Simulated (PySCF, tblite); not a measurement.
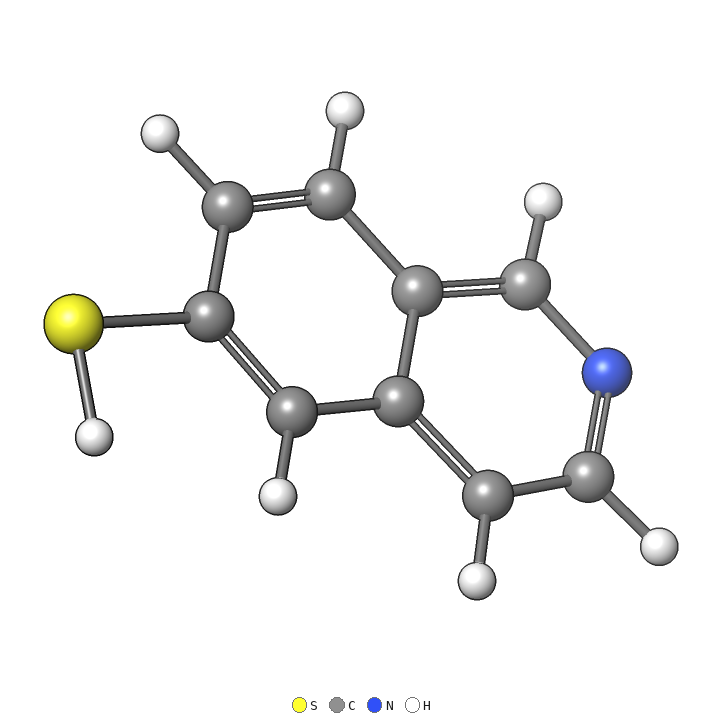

Double and triple bonds are drawn as two and three sticks.

The computed structure is the end point of a GFN2-xTB optimisation. A GFN2-xTB frequency run at this geometry shows a minimum.

What is the molecular formula?

C9H7NS, 18 atoms: 9 carbon, 7 hydrogen, 1 nitrogen and 1 sulfur.

Count the bonded pairs by element.

9 C–C, 6 C–H, 2 C–N, 1 C–S, 1 S–H.

Name functional groups in it.

Among them: thiol.

The parts below concern this one geometry. Atoms keep their numbers from picture to picture.

Geometry

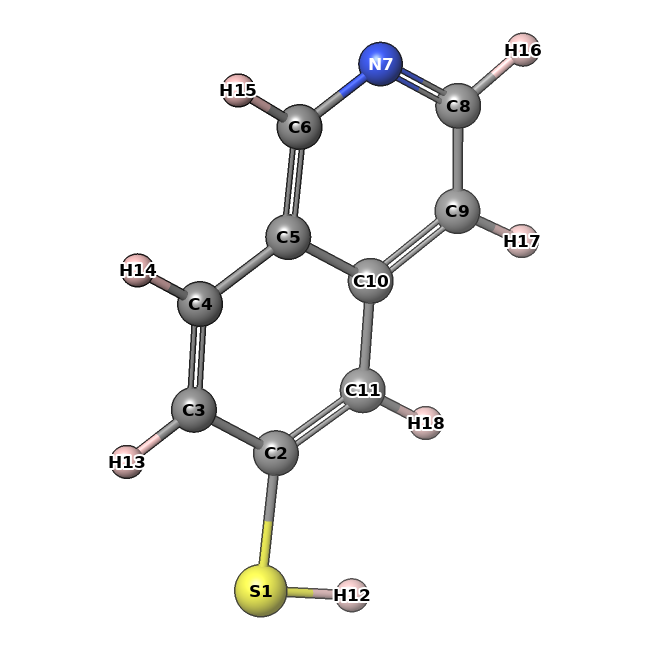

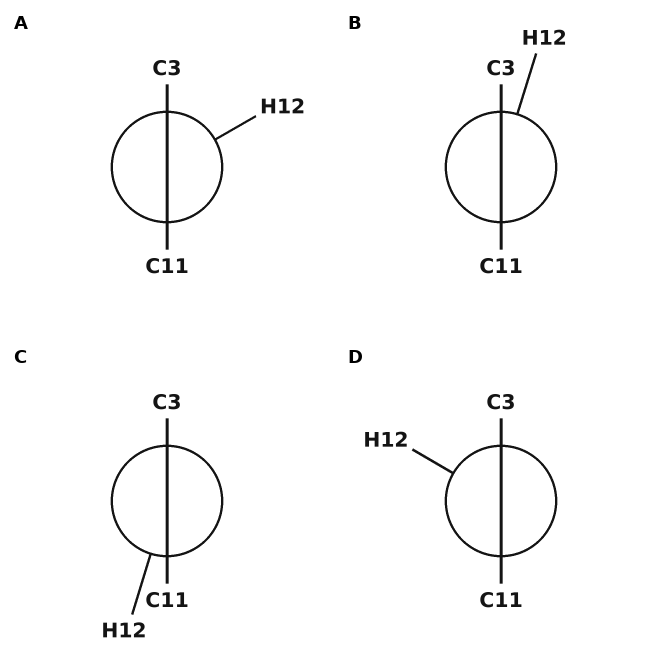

Atoms fade into the background with distance from the viewer. Bonds that would overlap in a projection are set slightly apart. A GFN2-xTB frequency run at this geometry shows a minimum.

Which Newman projection shows the view along C2–S1, with C2 in front?

C. The torsion angle C3–C2–S1–H12 is 180°, antiperiplanar (anti).

Electronic properties

A GFN2-xTB frequency run at this geometry shows a minimum. Method: PBE0/pcSseg-1, gas phase (PySCF 2.14.0).

Estimate the dipole moment.

2.05 D.

What is the HOMO energy (Kohn–Sham orbital)?

−6.61 eV.

What is the LUMO energy (Kohn–Sham orbital)?

−1.67 eV.

Quadrupole coupling

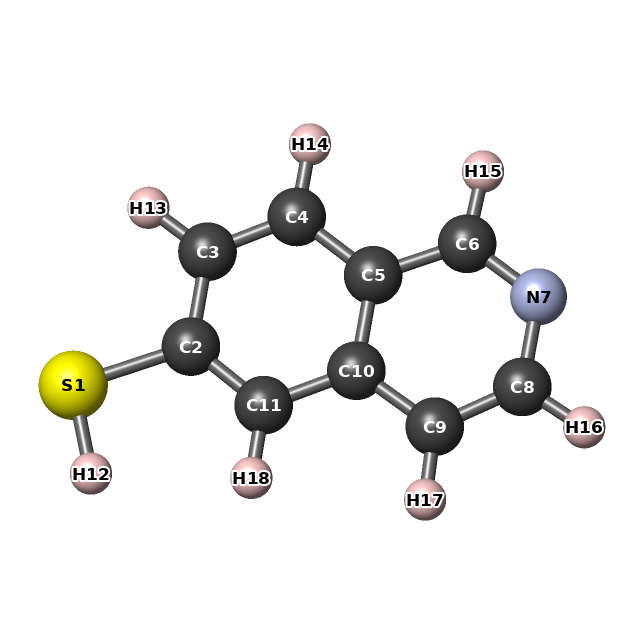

A GFN2-xTB frequency run at this geometry shows a minimum. Electric field gradients from the ground-state density, PBE0/pcSseg-1 (PySCF 2.14.0), non-relativistic apart from any core potentials.

Give the largest field-gradient component, the quadrupole coupling constant and the asymmetry for 33S at S1 (Q = −67.81 mb), 14N at N7 (Q = 20.44 mb), 2H at H12 (Q = 2.86 mb), 2H at H13 (Q = 2.86 mb).

```
atom  V_zz (a.u.)  e²qQ/h (MHz)     η
  S1       −2.625          41.8  0.79
  N7       −1.130         −5.43  0.35
 H12        0.243         0.163  0.19
 H13        0.324         0.218  0.09
```

Charges

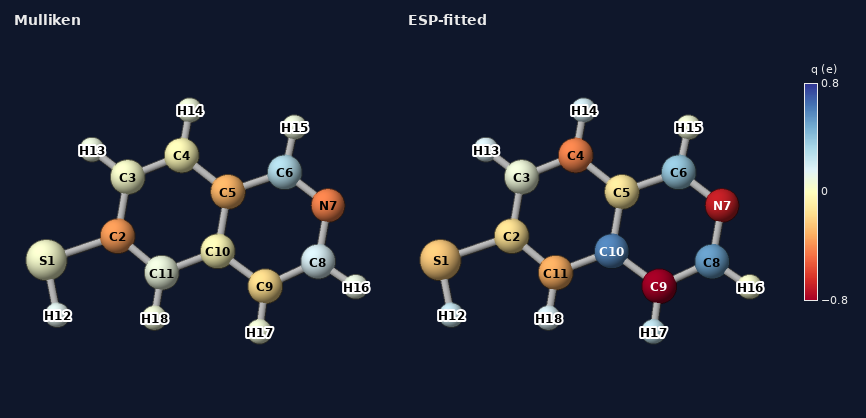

Atomic charges of one calculation by 2 schemes, on one colour scale. A GFN2-xTB frequency run at this geometry shows a minimum. Level of theory: PBE0/pcSseg-1 (PySCF 2.14.0).

Which scheme gives the most polar picture (largest mean size of the charges)?

The ESP-fitted charges are the largest in size here.

On which atom do the schemes disagree most?

On C9 (from −0.80 to −0.16 e).

List the charges (e), one line for each set of equivalent atoms.

| atom | Mulliken | ESP-fitted |
| --- | --- | --- |
| S1 | 0.04 | −0.22 |
| C2 | −0.36 | −0.15 |
| C3 | 0.03 | 0.08 |
| C4 | −0.02 | −0.41 |
| C5 | −0.29 | −0.11 |
| C6 | 0.29 | 0.37 |
| N7 | −0.42 | −0.69 |
| C8 | 0.18 | 0.52 |
| C9 | −0.16 | −0.80 |
| C10 | −0.02 | 0.58 |
| C11 | 0.09 | −0.31 |
| H12 | 0.14 | 0.24 |
| H13 | 0.09 | 0.16 |
| H14 | 0.08 | 0.20 |
| H15 | 0.09 | 0.06 |
| H16 | 0.10 | 0.04 |
| H17 | 0.07 | 0.26 |
| H18 | 0.07 | 0.18 |

Mulliken values depend strongly on the basis set and can even reverse the polarity of a bond.

Time and hardware: one of the runs behind this, the PBE0/pcSseg-1 NMR shielding run (18 atoms in its input), needed 59 s of wall time on one thread (processor not recorded).
